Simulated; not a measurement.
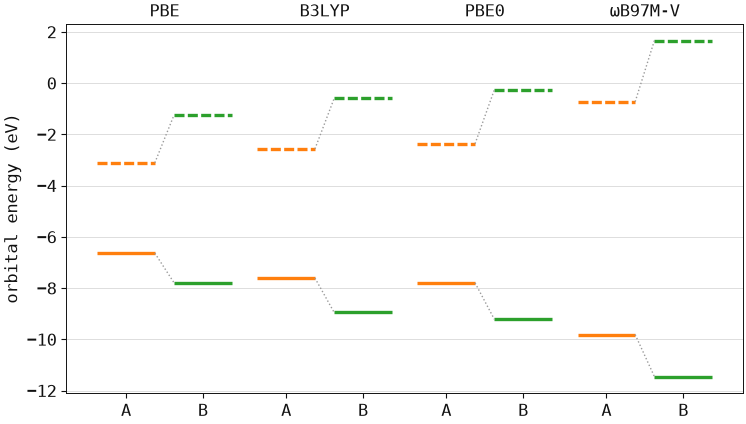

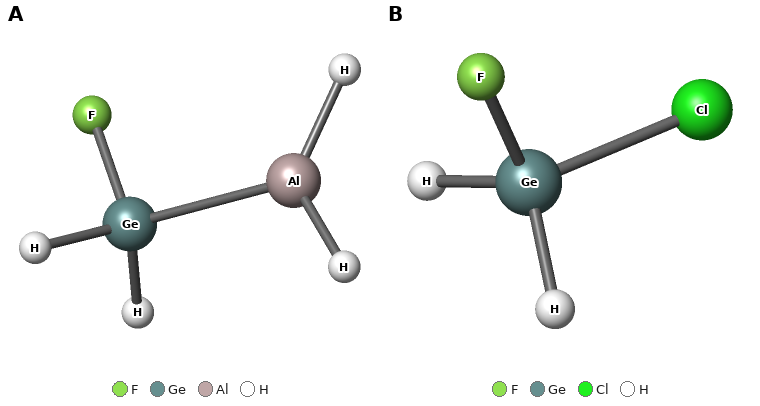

One change: A, AlGeH₄F (SMILES [F][GeH2][AlH2]), becomes B, GeH₂ClF (SMILES [F][GeH2][Cl]). AlH₂ on Ge is replaced by Cl. HOMO (solid) and LUMO (dashed) computed in def2-TZVPP at PBE0-D4/def2-TZVP geometries, both minima by their frequencies, gas phase. Empty levels above zero depend strongly on the basis.

Question: What does the change do to HOMO and LUMO?

Answer: PBE: the HOMO falls by 1.16 eV, the LUMO rises by 1.86 eV, and the separation goes from 3.53 to 6.55 eV. B3LYP: the HOMO falls by 1.34 eV, the LUMO rises by 1.97 eV, and the separation goes from 5.04 to 8.36 eV. PBE0: the HOMO falls by 1.42 eV, the LUMO rises by 2.10 eV, and the separation goes from 5.43 to 8.95 eV. ωB97M-V: the HOMO falls by 1.64 eV, the LUMO rises by 2.39 eV, and the separation goes from 9.09 to 13.12 eV.

Question: Do the functionals agree on the effect?

Answer: They agree on the direction for both levels; the HOMO shift lies between −1.64 and −1.16 eV and the LUMO shift between 1.86 and 2.39 eV, while the separations themselves differ by up to 6.6 eV between functionals.
